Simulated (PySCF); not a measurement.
Excited-state calculation of C₂H₈S₂Si

C₂H₈S₂Si, SMILES CSCS[SiH3], computed with TDDFT PBE0/def2-SVPD, vertical, gas phase, core orbitals frozen in the response (PySCF 2.14.0).

The geometry comes from this level: GFN2-xTB.

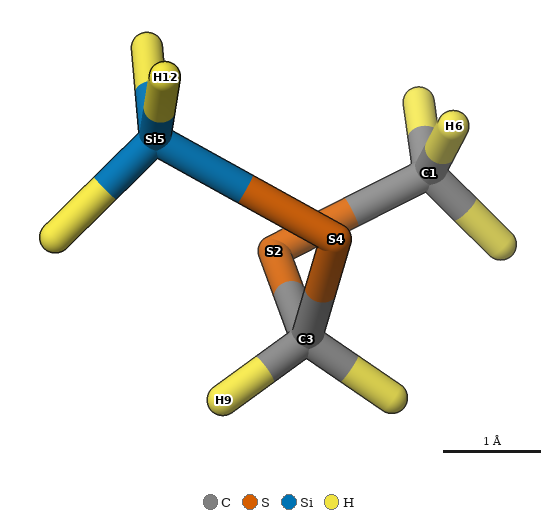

*The structure as given in the input (stick view, seen at a tilt; atoms are numbered from 1 in the order of the input).*

### The input
```
{"job": {"kind": "uv", "xc": "PBE0", "basis": "def2-SVPD", "nstates": 6, "ntriplets": 2}, "charge": 0, "multiplicity": 1}
C     -2.069890    -0.801645    -0.153528
S     -0.779792    -0.294907    -1.321720
C     -0.182126     1.175258    -0.448003
S      0.592024     0.841439     1.166254
Si     2.234149    -0.405386     0.551120
H     -1.638037    -0.842547     0.843110
H     -2.889029    -0.088436    -0.187498
H     -2.410921    -1.784720    -0.458702
H      0.541659     1.653931    -1.102994
H     -1.020567     1.841645    -0.257587
H      2.887718     0.297155    -0.546003
H      3.025024    -0.479605     1.765828
H      1.705401    -1.695439     0.131992
```

The first line tells a small driver script what to run in PySCF; the rest is the geometry in Å.

Hardware: 1 CPU thread, shared host.

Launched with:
```bash
OMP_NUM_THREADS=1 python <driver script> task.json out
```

### Log
```
coarse grid: 12008 points
cycle   1  E = -1165.8909263257  dE =  2.024e-01  |g| = 2.285e-01  |ddm| = 4.131e+00
cycle   2  E = -1165.8941383900  dE = -3.212e-03  |g| = 2.192e-01  |ddm| = 8.062e-01
cycle   3  E = -1165.9077994507  dE = -1.366e-02  |g| = 4.390e-02  |ddm| = 3.727e-01
cycle   4  E = -1165.9082793450  dE = -4.799e-04  |g| = 1.738e-02  |ddm| = 9.161e-02
cycle   5  E = -1165.9083649812  dE = -8.564e-05  |g| = 4.564e-03  |ddm| = 3.279e-02
cycle   6  E = -1165.9083709092  dE = -5.928e-06  |g| = 1.336e-03  |ddm| = 9.482e-03
final grid: 100816 points
cycle   7  E = -1166.0263022645  dE = -1.448e-05  |g| = 9.413e-03  |ddm| = 6.661e-02
cycle   8  E = -1166.0262831216  dE =  1.914e-05  |g| = 1.263e-02  |ddm| = 2.655e-02
cycle   9  E = -1166.0263246006  dE = -4.148e-05  |g| = 1.073e-03  |ddm| = 1.556e-02
cycle  10  E = -1166.0263249454  dE = -3.448e-07  |g| = 1.826e-04  |ddm| = 1.917e-03
cycle  11  E = -1166.0263249545  dE = -9.082e-09  |g| = 6.012e-05  |ddm| = 3.275e-04
cycle  12  E = -1166.0263249554  dE = -9.536e-10  |g| = 1.705e-05  |ddm| = 1.173e-04
```

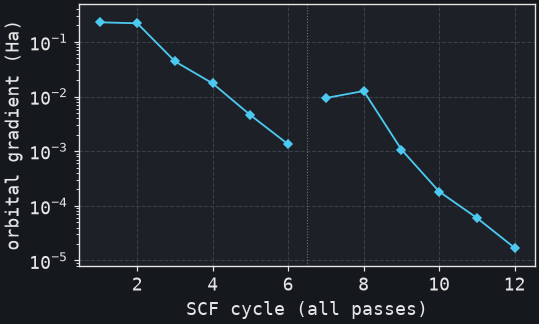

*Convergence of the self-consistent field: orbital gradient against the SCF cycle. The dotted line marks the change from a coarse to the final integration grid.*

The first 6 cycles use a coarse grid, the final grid takes over at cycle 7, and the field converges after 12 cycles in all.

```
converged SCF energy = -1166.0263249554

Static polarisability (au): isotropic 94.559, principal 83.570 88.907 111.200

Singlet excitations
state   eV       nm        f      main configurations
  1   5.1384    241.3   0.00040   H->L 0.81, H->L+1 0.12
  2   5.5061    225.2   0.00409   H-1->L 0.79, H->L+1 0.10
  3   5.7316    216.3   0.04051   H->L+1 0.63, H->L 0.13, H-1->L 0.11
  4   5.8936    210.4   0.00695   H-1->L+1 0.52, H->L+2 0.25, H->L+3 0.12
  5   6.0152    206.1   0.00058   H->L+2 0.53, H-1->L+1 0.31
  6   6.1189    202.6   0.02759   H->L+3 0.71, H->L+4 0.09

Triplet excitations (Tamm-Dancoff, eV): 4.7105 5.1358
```

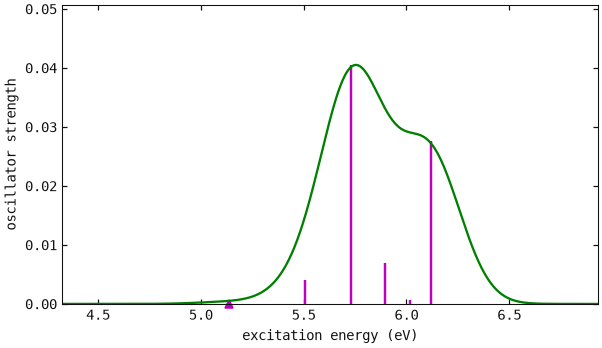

*Computed excitations as sticks (degenerate states added up, dark ones marked on the axis), with a Gaussian envelope of 0.35 eV full width at half maximum, scaled to the tallest.*

Of the 6 states the lowest lies at 5.14 eV (f = 0.000); the strongest line is at 5.73 eV, or 216 nm (f = 0.041).

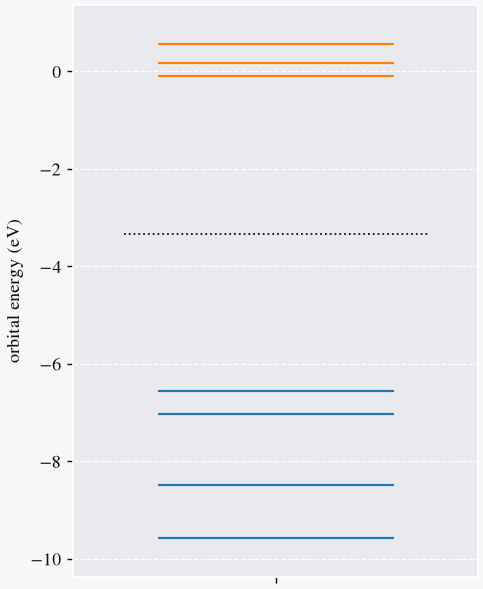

*Orbital energies near the frontier; the dotted line parts filled from empty levels, and levels within 0.02 eV of each other stand side by side.*

Highest filled −6.57 eV, lowest empty −0.09 eV, 6.48 eV apart.

### Summary

| quantity | value |
| --- | --- |
| outcome | converged |
| total energy | −1166.026325 hartree |
| HOMO | −6.57 eV |
| LUMO | −0.09 eV |
| dipole moment | 0.41 D |
| mean polarisability | 94.56 a.u. |
| lowest singlet excitation | 5.14 eV |
| wall time | 15 s |
| peak memory | 0.74 GiB |

Hardware used: one thread of Arm Neoverse V2. The machine was shared with other jobs.
